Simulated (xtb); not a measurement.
# C5H12 (isopentane): GFN2-xTB

Aim: the vertical singlet–triplet gap of C5H12 (isopentane) at GFN2-xTB, from 2 runs. 

The results are computed with xtb 6.7.1.

6 further runs of the same task are left out: 6 set aside as unsound or not needed.

## 1. Starting point

C5H12: 17 atoms, total charge 0, spin state singlet. SMILES: `CCC(C)C`. The shape is that of a GFN2-xTB optimisation. This is one conformer, not always the lowest.

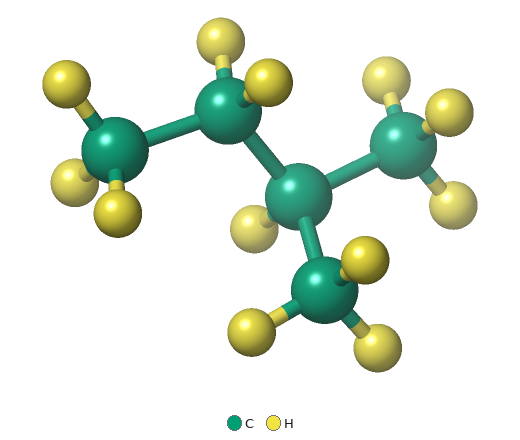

The structure, seen from a chosen angle (carbon teal, hydrogen yellow).

## 2. Energy and gradient at GFN2-xTB

Contents of detailed.inp:

```
$chrg 0
$spin 0
$end
```

Contents of in.coord:

```
$coord angs
    -0.0818700     1.4740400    -1.4630900  C
     0.6864100     0.4157500    -0.6799200  C
    -0.2151600    -0.5398300     0.1095200  C
     0.6179100    -1.6829400     0.6871300  C
    -0.9559800     0.1795400     1.2339800  C
    -0.6044600     2.1549300    -0.7965300  H
     0.6019300     2.0593100    -2.0741700  H
    -0.8124400     1.0063500    -2.1201700  H
     1.3781700     0.9053000     0.0098500  H
     1.2830600    -0.1725600    -1.3816400  H
    -0.9549500    -0.9636200    -0.5798500  H
    -0.0145100    -2.3829900     1.2285400  H
     1.3666500    -1.2952100     1.3750300  H
     1.1293000    -2.2259900    -0.1047200  H
    -1.6243500     0.9404800     0.8401500  H
    -0.2479900     0.6558500     1.9094200  H
    -1.5517200    -0.5284100     1.8064600  H
$end
```

Command:

```
xtb in.coord --gfn 2 --input detailed.inp --grad --json | tee run.log
```

Output:

```text
* xtb version 6.7.1
   ID    Z sym.   atoms
    1    6 C      1-5
    2    1 H      6-17

           -------------------------------------------------
          |                Calculation Setup                |
           -------------------------------------------------

          program call               : xtb in.coord --gfn 2 --input detailed.inp --grad --json
          coordinate file            : in.coord
          omp threads                :                     1

           -------------------------------------------------
          |                 G F N 2 - x T B                 |
           -------------------------------------------------

      * Hamiltonian:
        H0-scaling (s, p, d)           1.850000    2.230000    2.230000
        zeta-weighting                 0.500000
      * Dispersion:
        s8                             2.700000
        a1                             0.520000
        a2                             5.000000
        s9                             5.000000
      * Repulsion:
        kExp                           1.500000    1.000000
        rExp                           1.000000
      * Coulomb:
        alpha                          2.000000
        third order                    shell-resolved
        anisotropic                    true
        a3                             3.000000
        a5                             4.000000
        cn-shift                       1.200000
        cn-exp                         4.000000
        max-rad                        5.000000

          ...................................................
          :                      SETUP                      :
          :.................................................:
          :  # basis functions                  32          :
          :  # atomic orbitals                  32          :
          :  # shells                           22          :
          :  # electrons                        32          :
          :  max. iterations                   250          :
          :  Hamiltonian                  GFN2-xTB          :
          :  restarted?                      false          :
          :  GBSA solvation                  false          :
          :  PC potential                    false          :
          :  electronic temp.          300.0000000     K    :
          :  accuracy                    1.0000000          :
          :  -> integral cutoff          0.2500000E+02      :
          :  -> integral neglect         0.1000000E-07      :
          :  -> SCF convergence          0.1000000E-05 Eh   :
          :  -> wf. convergence          0.1000000E-03 e    :
          :  Broyden damping             0.4000000          :
          :  net charge                          0          :
          :  unpaired electrons                  0          :
          ...................................................

 iter      E             dE          RMSdq      gap      omega  full diag
   1    -17.0431211 -0.170431E+02  0.237E+00   13.75       0.0  T
   2    -17.0882234 -0.451023E-01  0.120E+00   13.60       1.0  T
   3    -17.0888662 -0.642837E-03  0.640E-01   13.58       1.0  T
   4    -17.0889757 -0.109462E-03  0.127E-01   13.59       1.0  T
   5    -17.0890452 -0.694629E-04  0.548E-02   13.59       1.0  T
   6    -17.0890451  0.292837E-07  0.545E-03   13.59       4.5  T
   7    -17.0890454 -0.244754E-06  0.127E-03   13.59      19.1  T
   8    -17.0890454 -0.247314E-08  0.332E-04   13.59      73.1  T
   9    -17.0890454 -0.134627E-09  0.105E-04   13.59     231.5  T

   *** convergence criteria satisfied after 9 iterations ***

         #    Occupation            Energy/Eh            Energy/eV
      -------------------------------------------------------------
         1        2.0000           -0.6223509             -16.9350
       ...           ...                  ...                  ...
        10        2.0000           -0.4621437             -12.5756
        11        2.0000           -0.4576748             -12.4540
        12        2.0000           -0.4483350             -12.1998
        13        2.0000           -0.4384443             -11.9307
        14        2.0000           -0.4246271             -11.5547
        15        2.0000           -0.4202577             -11.4358
        16        2.0000           -0.4178185             -11.3694 (HOMO)
        17                          0.0814692               2.2169 (LUMO)
        18                          0.1011029               2.7511
        19                          0.1108875               3.0174
        20                          0.1400198               3.8101
        21                          0.1468443               3.9958
       ...                                ...                  ...
        32                          0.3052864               8.3073
      -------------------------------------------------------------
                  HL-Gap            0.4992877 Eh           13.5863 eV
             Fermi-level           -0.1681747 Eh           -4.5763 eV

 SCC (total)                   0 d,  0 h,  0 min,  0.006 sec
 SCC setup                      ...        0 min,  0.000 sec (  1.375%)
 Dispersion                     ...        0 min,  0.000 sec (  1.234%)
 classical contributions        ...        0 min,  0.000 sec (  0.401%)
 integral evaluation            ...        0 min,  0.001 sec ( 14.746%)
 iterations                     ...        0 min,  0.003 sec ( 44.985%)
 molecular gradient             ...        0 min,  0.002 sec ( 35.154%)
 printout                       ...        0 min,  0.000 sec (  1.967%)

         :::::::::::::::::::::::::::::::::::::::::::::::::::::
         ::                     SUMMARY                     ::
         :::::::::::::::::::::::::::::::::::::::::::::::::::::
         :: total energy             -16.830659662785 Eh    ::
         :: gradient norm              0.000326062760 Eh/a0 ::
         :: HOMO-LUMO gap             13.586309971229 eV    ::
         ::.................................................::
         :: SCC energy               -17.089023214709 Eh    ::
         :: -> isotropic ES            0.003788564231 Eh    ::
         :: -> anisotropic ES          0.006056543404 Eh    ::
         :: -> anisotropic XC          0.010796098472 Eh    ::
         :: -> dispersion             -0.008951573610 Eh    ::
         :: repulsion energy           0.258363551925 Eh    ::
         :: add. restraining           0.000000000000 Eh    ::
         :: total charge              -0.000000000000 e     ::
         :::::::::::::::::::::::::::::::::::::::::::::::::::::

           -------------------------------------------------
          |                Property Printout                |
           -------------------------------------------------

    * Orbital Energies and Occupations

         #    Occupation            Energy/Eh            Energy/eV
      -------------------------------------------------------------
         1        2.0000           -0.6223509             -16.9350
       ...           ...                  ...                  ...
         4        2.0000           -0.5661645             -15.4061
         5        2.0000           -0.5450105             -14.8305
         6        2.0000           -0.5102493             -13.8846
         7        2.0000           -0.4994187             -13.5899
         8        2.0000           -0.4910397             -13.3619
         9        2.0000           -0.4789692             -13.0334
        10        2.0000           -0.4621437             -12.5756
        11        2.0000           -0.4576748             -12.4540
        12        2.0000           -0.4483350             -12.1998
        13        2.0000           -0.4384443             -11.9307
        14        2.0000           -0.4246271             -11.5547
        15        2.0000           -0.4202577             -11.4358
        16        2.0000           -0.4178185             -11.3694 (HOMO)
        17                          0.0814692               2.2169 (LUMO)
        18                          0.1011029               2.7511
        19                          0.1108875               3.0174
        20                          0.1400198               3.8101
        21                          0.1468443               3.9958
        22                          0.1528488               4.1592
        23                          0.1900748               5.1722
        24                          0.1973532               5.3703
        25                          0.2057775               5.5995
        26                          0.2263101               6.1582
        27                          0.2360510               6.4233
       ...                                ...                  ...
        32                          0.3052864               8.3073
      -------------------------------------------------------------
                  HL-Gap            0.4992877 Eh           13.5863 eV
             Fermi-level           -0.1681747 Eh           -4.5763 eV

     #   Z          covCN         q      C6AA      α(0)
     1   6 C        3.751    -0.101    22.490     6.763
     2   6 C        3.804    -0.058    21.606     6.617
     3   6 C        3.849    -0.010    20.726     6.475
     4   6 C        3.757    -0.106    22.581     6.775
     5   6 C        3.756    -0.105    22.562     6.773
     6   1 H        0.925     0.034     2.526     2.485
     7   1 H        0.925     0.031     2.570     2.507
     8   1 H        0.925     0.032     2.564     2.504
     9   1 H        0.924     0.030     2.580     2.512
    10   1 H        0.924     0.029     2.608     2.525
    11   1 H        0.924     0.026     2.639     2.541
    12   1 H        0.925     0.033     2.539     2.492
    13   1 H        0.925     0.034     2.532     2.488
    14   1 H        0.925     0.031     2.577     2.510
    15   1 H        0.925     0.034     2.524     2.485
    16   1 H        0.925     0.034     2.537     2.491
    17   1 H        0.925     0.032     2.562     2.503

 Mol. C6AA /au·bohr⁶  :       1813.893374
 Mol. C8AA /au·bohr⁸  :      37096.429171
 Mol. α(0) /au        :         63.447183

Wiberg/Mayer (AO) data.
largest (>0.10) Wiberg bond orders for each atom

 ---------------------------------------------------------------------------
     #   Z sym  total        # sym  WBO       # sym  WBO       # sym  WBO
 ---------------------------------------------------------------------------
     1   6 C    3.997 --     2 C    1.019     8 H    0.988     7 H    0.987
                             6 H    0.986
     2   6 C    3.997 --     1 C    1.019     3 C    0.997     9 H    0.978
                            10 H    0.977
     3   6 C    3.996 --     5 C    1.010     4 C    1.008     2 C    0.997
                            11 H    0.969
     4   6 C    3.997 --     3 C    1.008    13 H    0.987    14 H    0.987
                            12 H    0.987
     5   6 C    3.997 --     3 C    1.010    16 H    0.987    17 H    0.987
                            15 H    0.985
     6   1 H    0.999 --     1 C    0.986
     7   1 H    0.999 --     1 C    0.987
     8   1 H    0.999 --     1 C    0.988
     9   1 H    0.999 --     2 C    0.978
    10   1 H    0.999 --     2 C    0.977
    11   1 H    0.999 --     3 C    0.969
    12   1 H    0.999 --     4 C    0.987
    13   1 H    0.999 --     4 C    0.987
    14   1 H    0.999 --     4 C    0.987
    15   1 H    0.999 --     5 C    0.985
    16   1 H    0.999 --     5 C    0.987
    17   1 H    0.999 --     5 C    0.987
 ---------------------------------------------------------------------------

Topologies differ in total number of bonds
Writing topology from bond orders to xtbtopo.mol

molecular dipole:
                 x           y           z       tot (Debye)
 q only:       -0.003       0.011       0.009
   full:        0.001       0.008       0.009       0.031
molecular quadrupole (traceless):
                xx          xy          yy          xz          yz          zz
 q only:       -0.003      -0.113       0.045      -0.010      -0.083      -0.042
  q+dip:        0.184       0.586      -0.298       0.194       0.562       0.114
   full:        0.080       0.254      -0.128       0.079       0.232       0.048

           -------------------------------------------------
          | TOTAL ENERGY              -16.830659662785 Eh   |
          | GRADIENT NORM               0.000326062760 Eh/α |
          | HOMO-LUMO GAP              13.586309971229 eV   |
           -------------------------------------------------

------------------------------------------------------------------------
------------------------------------------------------------------------
 total:
 * wall-time:     0 d,  0 h,  0 min,  0.016 sec
 *  cpu-time:     0 d,  0 h,  0 min,  0.016 sec
 * ratio c/w:     1.000 speedup
 SCF:
 * wall-time:     0 d,  0 h,  0 min,  0.006 sec
 *  cpu-time:     0 d,  0 h,  0 min,  0.006 sec
 * ratio c/w:     1.000 speedup
```

Standard error:

```text
normal termination of xtb
```

Run time: 0.039 s. Hardware: 1 thread of Intel Xeon Platinum 8375C at 2.90GHz (Ice Lake), shared host.

[end of part 1 of 2]
